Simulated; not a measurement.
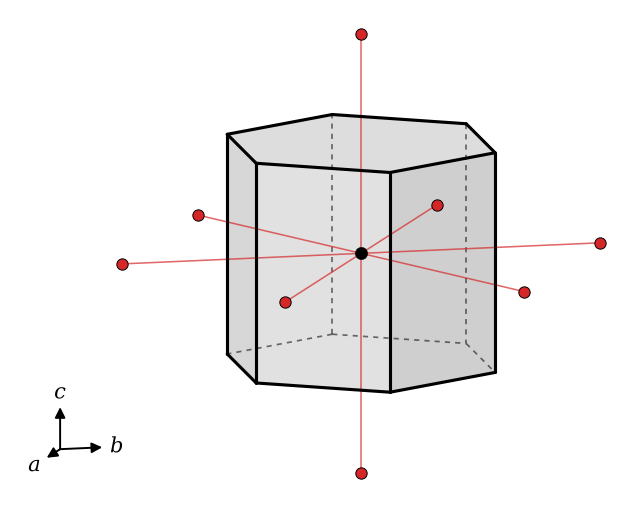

For Li5C, the input geometry of an electronic-structure calculation (not necessarily at equilibrium); the starting structure was generated, so it need not be a known form of this composition: the Wigner–Seitz cell of the crystal's lattice, with lines to the lattice points that define its faces. The drawing is computed from the coordinates (standard cell, symmetry found to 0.002 Å).

a = 5.950 Å, b = 5.950 Å, c = 5.477 Å, α = 90.00°, β = 90.00°, γ = 120.00°; space group No. 187, P-6m2.

> Describe the polyhedron.

A hexagonal prism: 8 faces (6 with 4 edges, 2 with 6 edges), 18 edges, 12 vertices. Its volume is that of the primitive cell, 167.9 Å³.

> Which lattice vectors do the faces bisect?

```tsv
example	length (Å)	faces	edges of each	area (Å²)
c	5.48	2	6	30.7
a + b	5.95	6	4	18.8
```

Time and hardware: the calculation behind this (6 atoms in its input, 2 SCF iterations) took 3 min of wall time on one thread of Arm Neoverse V1, with a peak memory of 0.69 GiB. The host was shared, so the time is rough. The program was a development build.
